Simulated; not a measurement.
# Cd on the B site in BN: how the atoms around it move

Cd on the B site in BN, a crystal with space group F4̄3m: charge state +1, in a supercell of 128 atoms whose total spin moment was set to 2 μB. The atoms were relaxed with r²SCAN.

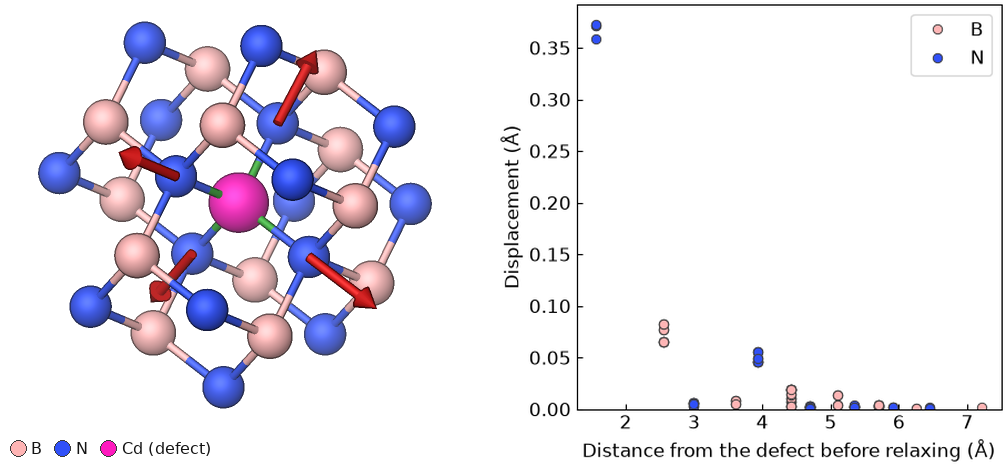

Left: the surroundings of the defect before relaxing, with arrows 4 times as long as the displacements. Right: how far each other atom moves.

The nearest neighbours of the Cd atom are four N. Their distance from it grows from 1.56 to 1.93 Å on average. The largest displacement of another atom is 0.37 Å; beyond 5.1 Å, half the shortest distance between a defect and its periodic image, no atom moves by more than 0.01 Å.

The run (relaxation of atoms, r2SCAN, spin-polarised, CdB63N64, 128 atoms, charge +1, k-mesh 1×1×1, cutoff 500 eV) took 12 min on 4 threads of Arm Neoverse V1, shared host.
